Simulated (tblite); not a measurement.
# C₁₀H₃₀Si₅: geometry relaxation (part 1 of 2)

- system: C₁₀H₃₀Si₅, SMILES C[Si]1(C)[Si](C)(C)[Si](C)(C)[Si](C)(C)[Si]1(C)C
- method: GFN2-xTB geometry optimisation, gas phase (tblite 0.8.0)

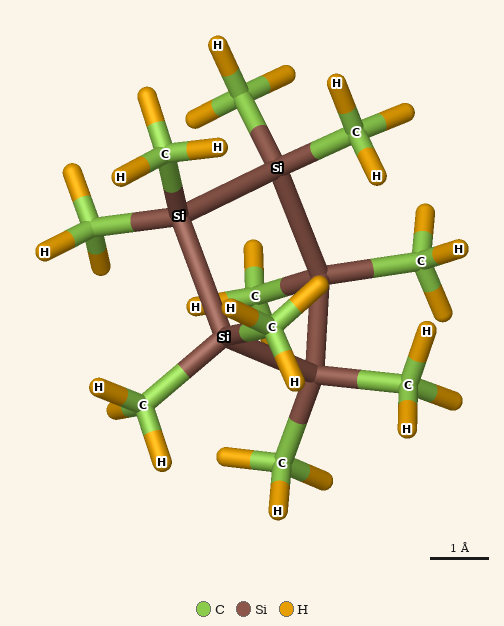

*The starting structure (stick view, seen at a tilt).*

Bond lengths as drawn: C–H 1.09 to 1.11 Å, C–Si 1.83 to 1.86 Å and Si–Si 2.32 to 2.34 Å.

Input
```
{"job": {"xc": "GFN2-xTB", "basis": "xTB", "kind": "relax"}, "charge": 0, "multiplicity": 1}
C      1.175100    -1.586500    -2.408600
Si     0.808500    -1.673500    -0.608800
C      1.320000    -3.290600     0.152000
Si     1.879900     0.082300     0.493300
C      3.547100     0.364300    -0.211900
C      1.909700    -0.271700     2.311600
Si     0.487700     1.897200     0.085100
C      0.725400     3.178800     1.398100
C      0.796400     2.533800    -1.612800
Si    -1.669600     1.000500     0.213100
C     -2.317900     1.227300     1.922100
C     -2.735400     1.787700    -1.071500
Si    -1.461400    -1.282900    -0.219100
C     -2.408300    -1.723500    -1.747300
C     -1.998600    -2.225900     1.263300
H      0.656400    -2.386300    -2.938700
H      0.837900    -0.632600    -2.840300
H      2.236900    -1.688700    -2.608100
H      1.095300    -3.320300     1.227500
H      2.388200    -3.466700     0.028800
H      0.778600    -4.116400    -0.316300
H      4.198300    -0.500300    -0.077500
H      4.047900     1.229300     0.265800
H      3.493300     0.561500    -1.294900
H      2.357500     0.568400     2.871300
H      2.503800    -1.161800     2.541900
H      0.913800    -0.436500     2.720400
H      1.737900     3.574800     1.384400
H      0.038500     4.018600     1.246300
H      0.539100     2.774800     2.403800
H      0.625300     1.776000    -2.379700
H      1.819100     2.891600    -1.724000
H      0.132000     3.382700    -1.841100
H     -1.657200     0.766800     2.679400
H     -3.306000     0.785900     2.029700
H     -2.404600     2.294800     2.171500
H     -2.815700     2.870600    -0.915300
H     -3.743900     1.383900    -1.056000
H     -2.332900     1.633800    -2.080900
H     -2.091700    -1.139900    -2.611200
H     -3.481400    -1.535700    -1.599700
H     -2.289700    -2.792500    -1.983400
H     -1.397700    -1.971300     2.142100
H     -1.885500    -3.313300     1.100900
H     -3.052800    -2.038300     1.500900
```

The first line tells a small driver script what to run in tblite; the rest is the geometry in Å.

Run on 1 CPU thread, shared host.

Launched with:
```bash
OMP_NUM_THREADS=1 python <driver script> task.json out
```

Output
```
step      E/eV     max force
  0   -1230.23493    2.158
  1   -1230.63057    0.364
  2   -1230.66808    0.282
  3   -1230.72059    0.476
  4   -1230.79455    0.767
  5   -1230.88104    0.849
  6   -1230.94629    0.638
  7   -1230.98512    0.282
  8   -1230.99910    0.156
  9   -1231.00512    0.169
 10   -1231.01134    0.166
 11   -1231.01512    0.117
 12   -1231.01765    0.094
 13   -1231.02078    0.103
 14   -1231.02685    0.175
 15   -1231.03718    0.268
 16   -1231.05038    0.287
 17   -1231.06134    0.197
 18   -1231.06791    0.115
 19   -1231.07241    0.120
 20   -1231.07671    0.107
 21   -1231.08014    0.093
 22   -1231.08258    0.090
 23   -1231.08489    0.092
 24   -1231.08757    0.088
 25   -1231.09010    0.090
 26   -1231.09175    0.070
 27   -1231.09273    0.048
 28   -1231.09375    0.054
 29   -1231.09524    0.071
 30   -1231.09723    0.114
 31   -1231.09962    0.142
 32   -1231.10214    0.117
 33   -1231.10438    0.088
 34   -1231.10584    0.069
 35   -1231.10647    0.044
 36   -1231.10670    0.030
 37   -1231.10670    0.030
 38   -1231.10677    0.021
 39   -1231.10696    0.018
 40   -1231.10700    0.020
 41   -1231.10712    0.015
 42   -1231.10716    0.012
 43   -1231.10720    0.015
 44   -1231.10723    0.015
 45   -1231.10725    0.009
 46   -1231.10727    0.006
 47   -1231.10728    0.008
 48   -1231.10730    0.010
 49   -1231.10732    0.011
 50   -1231.10734    0.012
 51   -1231.10738    0.016
 52   -1231.10743    0.021
 53   -1231.10748    0.018
 54   -1231.10754    0.016
 55   -1231.10758    0.015
 56   -1231.10761    0.015
 57   -1231.10765    0.014
 58   -1231.10768    0.013
 59   -1231.10772    0.013
 60   -1231.10774    0.014
 61   -1231.10777    0.016
 62   -1231.10780    0.012
 63   -1231.10783    0.015
 64   -1231.10785    0.014
 65   -1231.10788    0.013
 66   -1231.10791    0.015
 67   -1231.10794    0.015
 68   -1231.10799    0.020
 69   -1231.10804    0.021
 70   -1231.10811    0.019
 71   -1231.10819    0.020
 72   -1231.10832    0.029
 73   -1231.10847    0.037
 74   -1231.10862    0.031
 75   -1231.10872    0.019
 76   -1231.10879    0.016
 77   -1231.10883    0.013
 78   -1231.10887    0.014
 79   -1231.10891    0.013
 80   -1231.10894    0.014
 81   -1231.10897    0.017
 82   -1231.10901    0.015
 83   -1231.10903    0.011
 84   -1231.10905    0.009
 85   -1231.10907    0.008
 86   -1231.10910    0.012
 87   -1231.10912    0.013
 88   -1231.10916    0.015
 89   -1231.10920    0.010
 90   -1231.10924    0.012
 91   -1231.10929    0.016
 92   -1231.10934    0.013
 93   -1231.10937    0.007
 94   -1231.10939    0.006
 95   -1231.10941    0.010
 96   -1231.10944    0.016
 97   -1231.10949    0.021
 98   -1231.10957    0.023
 99   -1231.10965    0.020
100   -1231.10972    0.012
101   -1231.10975    0.010
102   -1231.10978    0.010
103   -1231.10983    0.012
104   -1231.10989    0.015
105   -1231.10998    0.017
106   -1231.11007    0.017
107   -1231.11017    0.024
108   -1231.11028    0.027
109   -1231.11040    0.023
110   -1231.11049    0.015
111   -1231.11054    0.014
112   -1231.11059    0.014
113   -1231.11066    0.020
114   -1231.11076    0.024
115   -1231.11087    0.020
116   -1231.11093    0.013
117   -1231.11096    0.009
118   -1231.11098    0.008
119   -1231.11100    0.007
120   -1231.11101    0.007
121   -1231.11103    0.008
122   -1231.11105    0.012
123   -1231.11109    0.018
124   -1231.11117    0.024
125   -1231.11129    0.027
126   -1231.11147    0.026
127   -1231.11165    0.025
128   -1231.11179    0.026
129   -1231.11189    0.029
130   -1231.11198    0.029
131   -1231.11207    0.031
132   -1231.11217    0.024
133   -1231.11225    0.024
134   -1231.11231    0.016
135   -1231.11234    0.011
136   -1231.11236    0.007
137   -1231.11237    0.009
138   -1231.11239    0.009
139   -1231.11240    0.007
140   -1231.11241    0.004
141   -1231.11241    0.004
```

Trajectory as extended XYZ (Å, eV, eV/Å), 11 of the 12 frames kept, from step=0 to step=141
```
45
Properties=species:S:1:pos:R:3:forces:R:3 step=0 energy=-1230.23493
C     1.1751   -1.5865   -2.4086    0.0900   0.0660  -1.5740
Si    0.8085   -1.6735   -0.6088   -0.6000   0.9100   1.4220
C     1.3200   -3.2906    0.1520    0.2160  -1.1410   0.4400
Si    1.8799    0.0823    0.4933   -1.5680  -0.0960  -0.7450
C     3.5471    0.3643   -0.2119    1.9770   0.6290  -0.5950
C     1.9097   -0.2717    2.3116    0.5180  -0.0230   1.5120
Si    0.4877    1.8972    0.0851   -0.5410  -1.5300   0.7440
C     0.7254    3.1788    1.3981   -0.0130   1.1330   0.9700
C     0.7964    2.5338   -1.6128    0.0750   1.0370  -1.4640
Si   -1.6696    1.0005    0.2131    1.4730  -0.7670  -0.5020
C    -2.3179    1.2273    1.9221   -0.4280   0.4890   1.6420
C    -2.7354    1.7877   -1.0715   -0.8810   0.9090  -1.0180
Si   -1.4614   -1.2829   -0.2191    1.2410   1.2020  -0.3800
C    -2.4083   -1.7235   -1.7473   -1.1230  -0.7050  -0.8780
C    -1.9986   -2.2259    1.2633   -0.6490  -1.3710   1.2060
H     0.6564   -2.3863   -2.9387    0.1340   0.1340  -0.1300
H     0.8379   -0.6326   -2.8403    0.1770  -0.4140   0.1680
H     2.2369   -1.6887   -2.6081    0.0060   0.0190  -0.1540
H     1.0953   -3.3203    1.2275    0.1100   0.0290  -0.4500
H     2.3882   -3.4667    0.0288   -0.1000  -0.1550   0.0710
H     0.7786   -4.1164   -0.3163    0.2130  -0.0440   0.1590
H     4.1983   -0.5003   -0.0775    0.0690   0.1280  -0.0470
H     4.0479    1.2293    0.2658   -0.1200  -0.4460  -0.3690
H     3.4933    0.5615   -1.2949    0.0520  -0.0340   0.5270
H     2.3575    0.5684    2.8713   -0.2140  -0.4390  -0.1530
H     2.5038   -1.1618    2.5419   -0.1270   0.2090   0.0320
H     0.9138   -0.4365    2.7204    0.1120   0.0490  -0.1240
H     1.7379    3.5748    1.3844   -0.0170   0.1110   0.1200
H     0.0385    4.0186    1.2463    0.2070  -0.0700   0.1920
H     0.5391    2.7748    2.4038    0.0710   0.1670  -0.4500
H     0.6253    1.7760   -2.3797    0.0420   0.1430   0.1990
H     1.8191    2.8916   -1.7240   -0.0780  -0.0020  -0.1210
H     0.1320    3.3827   -1.8411    0.2990  -0.3100  -0.0460
H    -1.6572    0.7668    2.6794   -0.3920   0.2580  -0.4480
H    -3.3060    0.7859    2.0297    0.0190   0.0430   0.1730
H    -2.4046    2.2948    2.1715   -0.0270  -0.3880   0.0740
H    -2.8157    2.8706   -0.9153   -0.0570  -0.2500  -0.1430
H    -3.7439    1.3839   -1.0560   -0.0790   0.0680  -0.1200
H    -2.3329    1.6338   -2.0809   -0.1460   0.0510   0.3760
H    -2.0917   -1.1399   -2.6112   -0.0280  -0.1620   0.1540
H    -3.4814   -1.5357   -1.5997    0.2790  -0.1420  -0.2300
H    -2.2897   -2.7925   -1.9834   -0.1410   0.4330  -0.0970
H    -1.3977   -1.9713    2.1421   -0.2330  -0.0530  -0.2440
H    -1.8855   -3.3133    1.1009   -0.1360   0.4640   0.2170
H    -3.0528   -2.0383    1.5009    0.3160  -0.1410   0.0870
45
Properties=species:S:1:pos:R:3:forces:R:3 step=12 energy=-1231.01765
C     1.1988   -1.6300   -2.4708   -0.0090  -0.0400   0.0850
Si    0.8213   -1.7173   -0.5900    0.0180  -0.0350   0.0500
C     1.3573   -3.4043    0.1502    0.0050  -0.0250  -0.0150
Si    1.9208    0.0859    0.4828    0.0650  -0.0120   0.0010
C     3.6831    0.3809   -0.2157    0.0180  -0.0210   0.0130
C     1.9640   -0.2738    2.3713    0.0150   0.0040  -0.0540
Si    0.4885    1.9320    0.1134    0.0020   0.0290   0.0400
C     0.7432    3.2942    1.4389    0.0110   0.0330  -0.0050
C     0.8139    2.6089   -1.6535   -0.0050   0.0070   0.0650
Si   -1.6983    1.0205    0.2073   -0.0360   0.0190  -0.0350
C    -2.3854    1.2707    1.9818   -0.0100   0.0110  -0.0640
C    -2.8255    1.8477   -1.1070   -0.0280   0.0080   0.0220
Si   -1.4873   -1.3040   -0.2376   -0.0030  -0.0050  -0.0260
C    -2.4967   -1.7834   -1.7974   -0.0170  -0.0030   0.0380
C    -2.0535   -2.3014    1.3012    0.0010   0.0130  -0.0750
H     0.6874   -2.4038   -3.0353    0.0090   0.0020   0.0210
H     0.8586   -0.6700   -2.8519    0.0400  -0.0600   0.0010
H     2.2599   -1.7127   -2.6871   -0.0290  -0.0010   0.0170
H     1.1281   -3.4002    1.2118    0.0180  -0.0150   0.0000
H     2.4223   -3.5912    0.0494    0.0180   0.0120  -0.0290
H     0.8334   -4.2490   -0.2866   -0.0140  -0.0070  -0.0560
H     4.3372   -0.4779   -0.0999    0.0000  -0.0420   0.0490
H     4.1831    1.2347    0.2324   -0.0170   0.0150   0.0160
H     3.5940    0.5724   -1.2812    0.0400   0.0350   0.0070
H     2.3810    0.5444    2.9500    0.0210   0.0180  -0.0520
H     2.5296   -1.1663    2.6194    0.0360   0.0040  -0.0550
H     0.9487   -0.4328    2.7254    0.0100   0.0170  -0.0290
H     1.7549    3.6880    1.4507    0.0370   0.0010  -0.0300
H     0.0682    4.1367    1.3249   -0.0320   0.0120  -0.0380
H     0.5547    2.8570    2.4151    0.0040   0.0350   0.0090
H     0.6370    1.8134   -2.3729    0.0120   0.0390   0.0220
H     1.8355    2.9492   -1.7912   -0.0010  -0.0020   0.0360
H     0.1586    3.4336   -1.9149   -0.0120   0.0030   0.0280
H    -1.7040    0.7973    2.6839   -0.0460   0.0280  -0.0010
H    -3.3628    0.8195    2.1214   -0.0020  -0.0050  -0.0180
H    -2.4660    2.3166    2.2608    0.0070   0.0120  -0.0230
H    -2.9059    2.9223   -0.9751    0.0090   0.0180   0.0330
H    -3.8336    1.4457   -1.1196   -0.0210  -0.0260   0.0340
H    -2.3971    1.6739   -2.0902   -0.0170   0.0160   0.0180
H    -2.1437   -1.1855   -2.6331   -0.0100  -0.0480   0.0010
H    -3.5595   -1.5906   -1.6923   -0.0340  -0.0070   0.0370
H    -2.3777   -2.8286   -2.0674    0.0050  -0.0030   0.0080
H    -1.4387   -2.0113    2.1495   -0.0550  -0.0140  -0.0230
H    -1.9388   -3.3730    1.1718   -0.0190  -0.0060  -0.0230
H    -3.0893   -2.1082    1.5633    0.0140  -0.0120   0.0000
45
Properties=species:S:1:pos:R:3:forces:R:3 step=25 energy=-1231.09010
C     1.2135   -1.7013   -2.4164   -0.0030  -0.0050  -0.0120
Si    0.8254   -1.7471   -0.5421    0.0270  -0.0280  -0.0610
C     1.3834   -3.4634    0.1184    0.0050  -0.0260  -0.0010
Si    1.9579    0.0959    0.4255   -0.0400   0.0330   0.0510
C     3.7544    0.3802   -0.1902    0.0140   0.0060   0.0020
C     2.0330   -0.2556    2.3038    0.0170  -0.0080   0.0450
Si    0.4853    1.9426    0.1670    0.0720   0.0290  -0.0450
C     0.7585    3.3652    1.4320   -0.0090  -0.0050  -0.0150
C     0.8174    2.6575   -1.5786   -0.0090   0.0130   0.0040
Si   -1.7053    1.0264    0.1859   -0.0610   0.0100   0.0140
C    -2.4362    1.3038    1.9371   -0.0050  -0.0010   0.0120
C    -2.8803    1.8764   -1.0744   -0.0130   0.0100  -0.0100
Si   -1.4922   -1.3065   -0.2594   -0.0310   0.0110   0.0100
C    -2.5446   -1.8278   -1.7784   -0.0180  -0.0220  -0.0210
C    -2.0989   -2.3246    1.2465   -0.0170  -0.0200   0.0220
H     0.6972   -2.4822   -2.9667    0.0310   0.0120   0.0070
H     0.8924   -0.7468   -2.8256    0.0300  -0.0470  -0.0150
H     2.2768   -1.8018   -2.6150   -0.0430  -0.0130  -0.0190
H     1.1859   -3.5442    1.1836   -0.0040   0.0390  -0.0120
H     2.4479   -3.6307   -0.0270   -0.0040   0.0200  -0.0100
H     0.8583   -4.2819   -0.3678   -0.0100   0.0160  -0.0240
H     4.3823   -0.4917   -0.0223    0.0000   0.0180   0.0100
H     4.2244    1.2259    0.3066   -0.0010  -0.0240   0.0130
H     3.7647    0.5872   -1.2568   -0.0320  -0.0140   0.0140
H     2.4615    0.5718    2.8611    0.0080  -0.0320   0.0030
H     2.6129   -1.1443    2.5319    0.0070   0.0240   0.0220
H     1.0260   -0.4169    2.6803    0.0450   0.0020   0.0140
H     1.7736    3.7552    1.3938   -0.0400  -0.0140  -0.0070
H     0.0800    4.1982    1.2608    0.0250  -0.0160  -0.0100
H     0.5836    3.0092    2.4440    0.0110  -0.0080  -0.0390
H     0.6553    1.8790   -2.3203    0.0250   0.0700   0.0080
H     1.8399    3.0092   -1.6882   -0.0640   0.0010  -0.0150
H     0.1538    3.4832   -1.8197    0.0430  -0.0220  -0.0040
H    -1.7835    0.8469    2.6766   -0.0320   0.0190  -0.0160
H    -3.4203    0.8589    2.0559    0.0210   0.0230  -0.0210
H    -2.5187    2.3590    2.1855   -0.0140  -0.0410  -0.0130
H    -2.9650    2.9467   -0.9027    0.0100  -0.0270   0.0220
H    -3.8853    1.4623   -1.0499    0.0220   0.0000   0.0300
H    -2.5031    1.7414   -2.0844    0.0150  -0.0010   0.0320
H    -2.2347   -1.2690   -2.6570    0.0130   0.0050   0.0290
H    -3.6058   -1.6403   -1.6352    0.0190   0.0070   0.0290
H    -2.4319   -2.8827   -2.0138    0.0110  -0.0080   0.0260
H    -1.5097   -2.0645    2.1218   -0.0180  -0.0120  -0.0210
H    -1.9903   -3.3941    1.0887   -0.0070   0.0160   0.0000
H    -3.1399   -2.1348    1.4908    0.0040   0.0080  -0.0260
45
Properties=species:S:1:pos:R:3:forces:R:3 step=38 energy=-1231.10677
C     1.2250   -1.7349   -2.4350    0.0050   0.0040   0.0020
Si    0.8314   -1.7426   -0.5608    0.0140   0.0020   0.0080
C     1.3860   -3.4621    0.0882    0.0090  -0.0030   0.0050
Si    1.9585    0.0922    0.4506   -0.0130   0.0160  -0.0060
C     3.7566    0.3755   -0.1603   -0.0020  -0.0010   0.0010
C     2.0737   -0.2566    2.3309    0.0000  -0.0010  -0.0060
Si    0.4951    1.9444    0.1475    0.0170  -0.0080   0.0050
C     0.7596    3.3731    1.4023    0.0060  -0.0050  -0.0010
C     0.8226    2.6968   -1.5832    0.0010  -0.0040   0.0040
Si   -1.6990    1.0265    0.1921    0.0000  -0.0070  -0.0020
C    -2.4628    1.3132    1.9258    0.0040  -0.0020   0.0030
C    -2.8869    1.8809   -1.0469   -0.0020   0.0060  -0.0030
Si   -1.4859   -1.3051   -0.2529    0.0060   0.0040  -0.0030
C    -2.5500   -1.8448   -1.7543    0.0010  -0.0010  -0.0070
C    -2.1226   -2.3340    1.2319   -0.0040   0.0010   0.0040
H     0.7050   -2.5249   -2.9679    0.0000   0.0040   0.0070
H     0.9203   -0.7899   -2.8741    0.0000   0.0000  -0.0090
H     2.2864   -1.8552   -2.6274    0.0030  -0.0060  -0.0060
H     1.1916   -3.5445    1.1531   -0.0070   0.0030   0.0040
H     2.4498   -3.6257   -0.0620    0.0100  -0.0020  -0.0020
H     0.8596   -4.2759   -0.4039   -0.0070   0.0100  -0.0020
H     4.3846   -0.4953    0.0098   -0.0010  -0.0060  -0.0030
H     4.2285    1.2184    0.3381   -0.0080   0.0040   0.0040
H     3.7645    0.5810   -1.2265   -0.0030  -0.0030  -0.0010
H     2.5137    0.5713    2.8778    0.0020   0.0040  -0.0120
H     2.6663   -1.1398    2.5472    0.0020  -0.0020  -0.0010
H     1.0801   -0.4230    2.7363    0.0040  -0.0040   0.0060
H     1.7730    3.7638    1.3594    0.0020   0.0050   0.0050
H     0.0823    4.2049    1.2254   -0.0010  -0.0110  -0.0030
H     0.5878    3.0216    2.4151   -0.0010   0.0010   0.0000
H     0.6738    1.9428   -2.3501    0.0010   0.0060  -0.0060
H     1.8393    3.0645   -1.6813   -0.0040   0.0060  -0.0020
H     0.1535    3.5228   -1.8036    0.0040  -0.0050   0.0000
H    -1.8335    0.8636    2.6873   -0.0050  -0.0030   0.0110
H    -3.4504    0.8710    2.0167    0.0020   0.0020   0.0000
H    -2.5540    2.3696    2.1609   -0.0050  -0.0020   0.0040
H    -2.9713    2.9466   -0.8537   -0.0100   0.0080  -0.0030
H    -3.8880    1.4607   -1.0066   -0.0040   0.0050  -0.0060
H    -2.5239    1.7625   -2.0630    0.0050  -0.0040  -0.0020
H    -2.2497   -1.2985   -2.6429   -0.0010   0.0050  -0.0080
H    -3.6076   -1.6536   -1.5948    0.0000   0.0000  -0.0050
H    -2.4382   -2.9035   -1.9707   -0.0030  -0.0060   0.0030
H    -1.5556   -2.0931    2.1256    0.0000   0.0030   0.0050
H    -2.0217   -3.4016    1.0606   -0.0080  -0.0020   0.0050
H    -3.1679   -2.1331    1.4455   -0.0080  -0.0100   0.0100
```

Timing: the GFN2-xTB geometry optimisation behind this (45 atoms in its input) took 12 s of wall time on one thread of AMD EPYC 7R43. The machine was shared with other jobs, which can slow a run.
